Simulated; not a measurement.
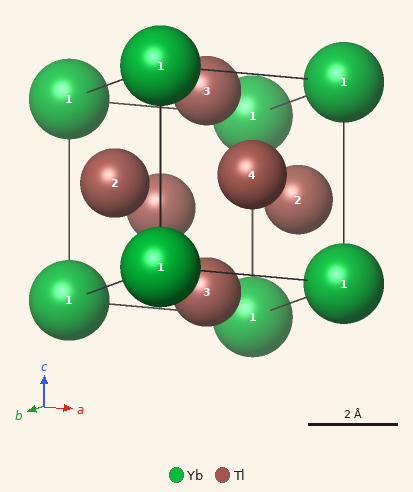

Figure 1. The input geometry (spheres-only view of the cell of the calculation, seen at an oblique angle; atoms are numbered from 1 in the order of the input). An atom can appear more than once, as a periodic image.

Single-point calculation of YbTl₃

System: YbTl₃ (Pm-3m, 4 atoms in the cell).
Method: DFT r2SCAN, scalar-relativistic, plane waves, PAW, no spin polarisation.

The structure was built on a prototype by a generator; it need not be a known phase. Figures and captions count atoms from 1; the log counts them from 0 in places.

### Input
```yaml
crystal:
  lattice:
    - [4.6283261, 0.0, 0.0]
    - [0.0, 4.6283261, 0.0]
    - [0.0, 0.0, 4.6283261]
  atoms:
    - { symbol: Yb, position: [0.0, 0.0, 0.0] }
    - { symbol: Tl, position: [0.0, 0.5, 0.5] }
    - { symbol: Tl, position: [0.5, 0.5, 0.0] }
    - { symbol: Tl, position: [0.5, 0.0, 0.5] }
basis:
  ecutwfc: 500
kpoints:
  mp_grid: { grid: [4, 4, 4] }
hamiltonian:
  xc: r2scan
scf:
  occupations: { method: gaussian, width: 0.1 }
output:
  forces: true
  stress: true
  eigenvalues: true
```

Hardware: 8 threads of Arm Neoverse V1, 24 GiB of memory available, shared host.

Run as:
```bash
dft run input.yaml --threads 8 --pin off --max-ram 14336MiB --backend cpu --events-out ev --progress --plain --runs-dir out
```

### Log
```
Engine: dft, aarch64-unknown-linux-gnu
Pseudopotentials: kind: paw
Pseudopotential: Yb, paw, valence charge 24, recommended cutoff 500 eV (meta_gga), Yb.paw
Pseudopotential: Tl, paw, valence charge 13, recommended cutoff 500 eV (meta_gga), Tl.paw
Functional definition: r2SCAN
  parameter k0 = 0.174
  parameter k1 = 0.065
  parameter a1 = 4.9479
  exchange = r2scan_x(k0 = k0, k1 = k1, a1 = a1)
  correlation = r2scan_c
Crystal: 4 atoms, lattice volume = 99.145 Å³
Basis set: ecut = 500 eV, 2517 PW (Γ), exchange–correlation on 144×144×144 points (64 copies of the dense FFT grid, shifted against one another)
Bands: 38, of which v1, the nominal top of the filled ones, is band 32 counted from 1 (31 counted from 0)
Symmetry: 48 space group operations
Space group: Pm-3m (ITA 221), of the structure as read, at distance tolerance 4.6e-5 Å
k-points: 10 of 64
Non-local potential: Yb, projectors of the file, l = 0: 3, l = 1: 2, l = 2: 2, l = 3: 3
Non-local potential: Tl, projectors of the file, l = 0: 2, l = 1: 2, l = 2: 2, l = 3: 1
PAW form: soft (Blöchl's): semilocal exchange-correlation on the pseudo side does not see the compensation charge
PAW frozen core: Yb, regenerated for the run's functional (the file was generated under x = pbe(κ = 0.804, μ = 0.2195149727645171), c = pbe(β = 0.06672455060314922))
PAW frozen core: Tl, regenerated for the run's functional (the file was generated under x = pbe(κ = 0.804, μ = 0.2195149727645171), c = pbe(β = 0.06672455060314922))
PAW one-centre angular grid: Yb, 2702 points (default); XC on 160 Gauss nodes
PAW one-centre angular grid: Tl, 590 points (default); XC on 160 Gauss nodes
Initial density: superposition of atomic densities (neutral atoms: chi_scale 0, normalization atom), corrected by the library's trained network
Initial wavefunctions: pseudopotential atomic-orbital guess
Functional: x = r2scan, c = r2scan; τ floored in thin density (d = 2e-4 eV/Å³)
SCF iter   1: F=—  HF=-48182.749165 eV  |F-HF|=—  |Δ(HF+E_count)|=         —  Δρ=2.85e-2  dr2=7.31e-1  dr2_τ=3.58e-2  ethr=1.77e-3  ⟨swp⟩=6.6  Hψ=1500  notcnv=0  defer=2
preconditioner: auto → Kerker (q_TF=auto, 2.530 Å⁻¹)  [metal: Δε(μ)=0.046 eV  Ē_g=12.694 eV  σ=0.100 eV  W_gap=0.25  n_scr=26 (ndim 8)  ℏωp=29.1 eV  f_vac=0.000  D(μ)=4.87/eV (n_scr^D=32)]
SCF iter   2: F=—  HF=-48184.939465 eV  |F-HF|=—  |Δ(HF+E_count)|=    2.19e0  Δρ=2.48e-1  dr2=5.91e1  dr2_τ=2.65e-2  ethr=1.16e-3  ⟨swp⟩=4.5  Hψ=940  notcnv=0  defer=32  recentre
SCF iter   3: F=—  HF=-48182.753943 eV  |F-HF|=—  |Δ(HF+E_count)|=    2.19e0  Δρ=2.38e-2  dr2=5.14e-1  dr2_τ=4.51e-3  ethr=1.16e-3  ⟨swp⟩=3.8  Hψ=984  notcnv=0  defer=10
SCF iter   4: F=—  HF=-48182.692195 eV  |F-HF|=—  |Δ(HF+E_count)|=   6.17e-2  Δρ=1.04e-2  dr2=1.04e-1  dr2_τ=4.49e-4  ethr=8.17e-4  ⟨swp⟩=1.8  Hψ=488  notcnv=0  defer=11
SCF iter   5: F=—  HF=-48182.683144 eV  |F-HF|=—  |Δ(HF+E_count)|=   9.05e-3  Δρ=3.86e-3  dr2=1.55e-2  dr2_τ=1.41e-4  ethr=1.66e-4  ⟨swp⟩=1.0  Hψ=364  notcnv=0  defer=11
SCF iter   6: F=—  HF=-48182.692900 eV  |F-HF|=—  |Δ(HF+E_count)|=   9.76e-3  Δρ=1.59e-2  dr2=2.38e-1  dr2_τ=8.23e-5  ethr=2.46e-5  ⟨swp⟩=2.0  Hψ=699  notcnv=0  defer=11  recentre
SCF iter   7: F=—  HF=-48182.684326 eV  |F-HF|=—  |Δ(HF+E_count)|=   8.57e-3  Δρ=4.44e-3  dr2=1.54e-2  dr2_τ=9.00e-5  ethr=2.46e-5  ⟨swp⟩=2.0  Hψ=801  notcnv=0  defer=13
SCF iter   8: F=—  HF=-48182.682620 eV  |F-HF|=—  |Δ(HF+E_count)|=   1.71e-3  Δρ=1.17e-3  dr2=1.73e-3  dr2_τ=2.82e-6  ethr=2.44e-5  ⟨swp⟩=2.0  Hψ=442  notcnv=0  defer=13
SCF iter   9: F=—  HF=-48182.682446 eV  |F-HF|=—  |Δ(HF+E_count)|=   1.74e-4  Δρ=4.53e-4  dr2=2.58e-4  dr2_τ=1.60e-6  ethr=2.74e-6  ⟨swp⟩=2.0  Hψ=442  notcnv=0  defer=13
SCF iter  10: F=—  HF=-48182.682497 eV  |F-HF|=—  |Δ(HF+E_count)|=   5.09e-5  Δρ=6.29e-4  dr2=4.01e-4  dr2_τ=4.52e-7  ethr=4.10e-7  ⟨swp⟩=2.5  Hψ=666  notcnv=0  defer=13
SCF iter  11: F=—  HF=-48182.682524 eV  |F-HF|=—  |Δ(HF+E_count)|=   2.70e-5  Δρ=1.03e-3  dr2=1.02e-3  dr2_τ=6.11e-7  ethr=4.10e-7  ⟨swp⟩=1.2  Hψ=374  notcnv=0  defer=13  recentre
SCF iter  12: F=—  HF=-48182.682477 eV  |F-HF|=—  |Δ(HF+E_count)|=   4.69e-5  Δρ=1.86e-4  dr2=3.54e-5  dr2_τ=8.96e-8  ethr=4.10e-7  ⟨swp⟩=1.1  Hψ=369  notcnv=0  defer=13
SCF iter  13: F=—  HF=-48182.682476 eV  |F-HF|=—  |Δ(HF+E_count)|=   9.69e-7  Δρ=7.66e-5  dr2=5.58e-6  dr2_τ=6.31e-9  ethr=5.63e-8  ⟨swp⟩=2.0  Hψ=442  notcnv=0  defer=13
SCF iter  14: F=-48182.682476 eV  HF=-48182.682476 eV  |F-HF|=1.68e-9  |Δ(HF+E_count)|=   3.72e-7  Δρ=4.94e-6  dr2=2.44e-8  dr2_τ=8.95e-10  ethr=1.59e-10  ⟨swp⟩=9.2  Hψ=2205  notcnv=0
SCF 1 converged in 14 iterations: F = -48182.682476 eV  dr2 = 2.44e-8
  greatest PAW one-centre occupation: 0.996 electrons in one spin orbital (limit 2), on the Yb atom at site 0 (counted from 0), in its partial waves of l = 0
```

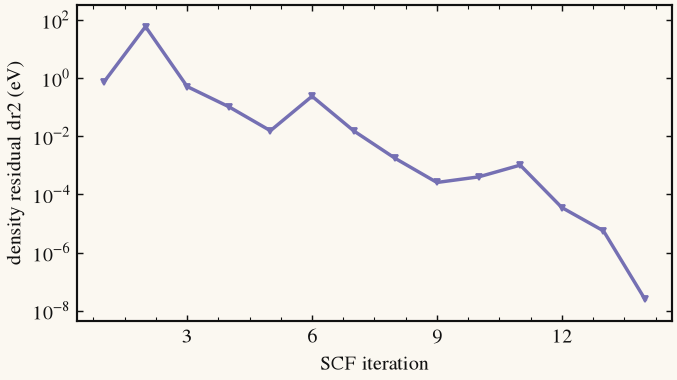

Figure 2. Convergence of the self-consistent field: density residual dr2 against the SCF iteration. The residual falls unevenly and jumps up by a factor of two or more 3 times on the way down.

```
SCF converged after 14 iterations
Free energy (F): -48182.682476 eV
Harris-Foulkes:  -48182.682476 eV  (|F-HF|=1.68e-9)
Internal energy: -48182.652629 eV  (E = F + TS)
E sigma→0 (E₀):  -48182.667552 eV
Entropy (-TS):   -0.029847 eV (-7.462 meV/atom)
Fermi energy:    13.174413 eV
--- Per-component energies (eV) ---
  E_band       = 167.269648
  E_kinetic    = 1369.290191
  E_local      = -8466.162766  (includes V_loc(G=0)·N_el)
  E_nonlocal   = 1491.674241
  E_hartree    = 3573.939706
  E_xc         = -818.948805
  E_vxc        = -703.849720  (∫ρ·V_xc dr)
  E_paw        = -37941.170017  (= ΣΔE_a)
  E_vpaw       = -722.271207  (= ΣTr[D̂ρ^β])
  E_aug_tail   = 0.000056  (compensation charges beyond the density's cutoff)
  E_vtau       = 50.702084  (kinetic-family band-sum trace: ∫τ·v_τ [+ j·A + Jᵃ·Aᵃ] dr)
  E_ewald      = -7395.243724
  E_core_change = 3.968489  (= ΣΔE_core)
  E_smearing   = -0.029847  (= −TS)
  E_closure    = 0.000000  (closes the sum)
  Σ components = -48182.682476   (vs F -48182.682476, Δ=0.00e0)
--- Forces (eV/Å), atoms counted from 1 ---
  atom   1  Yb    -0.00000000     0.00000000    -0.00000000
  atom   2  Tl     0.00000000     0.00000000     0.00000000
  atom   3  Tl     0.00000000    -0.00000000     0.00000000
  atom   4  Tl     0.00000000    -0.00000000    -0.00000000
  max |Σ_I F_I| component: 1.15e-28 eV/Å
--- Stress (GPa, compression-positive) ---
        4.542139      -0.000000       0.000000
        0.000000       4.542139       0.000000
        0.000000       0.000000       4.542139
  P = ⅓ Tr σ = 4.5421 GPa (45.421 kbar)
--- Band table (eV; the first three rows and the last of 10) ---
  k-point 0: bands = ["-39.8830", "-11.6388", "-11.6388", "-11.6388", "0.6514", "0.6729", "0.6729", "0.6729", "0.9230", "0.9230", "1.3298", "1.3298", "1.3298", "1.5664", "1.5664", "1.8149", "1.9120", "1.9120", "1.9120", "2.5798", "9.5625", "9.5625", "11.7682", "11.7682", "11.7682", "12.8083", "12.8354", "12.8354", "12.8354", "12.9551", "12.9551", "12.9551", "17.1186", "17.3761", "17.3761", "17.3761", "17.7599", "17.7599"]
  k-point 1: bands = ["-39.8828", "-11.6537", "-11.6397", "-11.6397", "0.7102", "0.7739", "0.8169", "0.8169", "0.9700", "1.0496", "1.2902", "1.3405", "1.3405", "1.4661", "1.5668", "1.7082", "1.7082", "1.7222", "1.9121", "3.1180", "7.3647", "9.7773", "12.0909", "12.0909", "12.7835", "12.8102", "12.8427", "12.8427", "12.8568", "12.9374", "12.9374", "13.6429", "14.7625", "15.9453", "15.9453", "17.3379", "17.6878", "18.8694"]
  k-point 2: bands = ["-39.8827", "-11.6685", "-11.6406", "-11.6406", "0.7536", "0.9382", "1.0514", "1.1205", "1.1205", "1.2448", "1.2456", "1.2628", "1.2628", "1.2831", "1.4356", "1.4356", "1.5189", "1.6089", "1.9122", "4.3712", "5.2288", "10.0773", "12.4807", "12.4807", "12.8122", "12.8177", "12.8177", "12.8319", "12.8808", "12.8808", "12.9917", "13.3142", "14.9226", "15.4999", "15.4999", "16.9241", "17.3000", "18.0636"]
  k-point 9: bands = ["-39.8823", "-11.6553", "-11.6553", "-11.6553", "0.8147", "0.8187", "0.8187", "0.8187", "1.0504", "1.0504", "1.0504", "1.3834", "1.3834", "1.3834", "1.4416", "1.4416", "1.8269", "1.8269", "1.8269", "7.3943", "7.3943", "7.3943", "9.7978", "10.9300", "10.9300", "10.9300", "12.8471", "12.8471", "12.8471", "12.8532", "12.8796", "12.8796", "12.8796", "15.9165", "18.2715", "18.2715", "19.2819", "19.2819"]
```

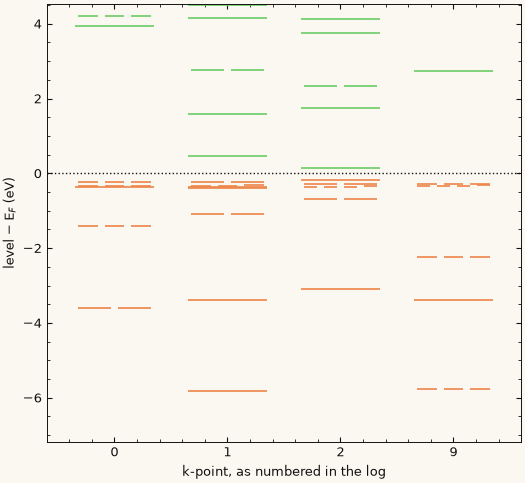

Figure 3. Kohn–Sham levels near the Fermi level (dotted) at the few k-points that the log prints; levels within 0.02 eV of each other stand side by side. The system is metallic on the full mesh.

### Key numbers

| quantity | value |
| --- | --- |
| outcome | converged |
| space group (tolerance 0.01 Å) | Pm-3m (221) |
| electrons treated | 63 |
| free energy | −48182.6825 eV |
| Fermi energy | 13.174 eV |
| gap on the k-point mesh | none (metallic) |
| pressure | 4.54 GPa |
| largest force (length of the vector) | under 0.001 eV/Å |
| wall time | 1.7 s (CPU time 11 s) |
| peak memory | 0.67 GiB |

### Notes

Spin–orbit coupling is left out, which matters for Tl.
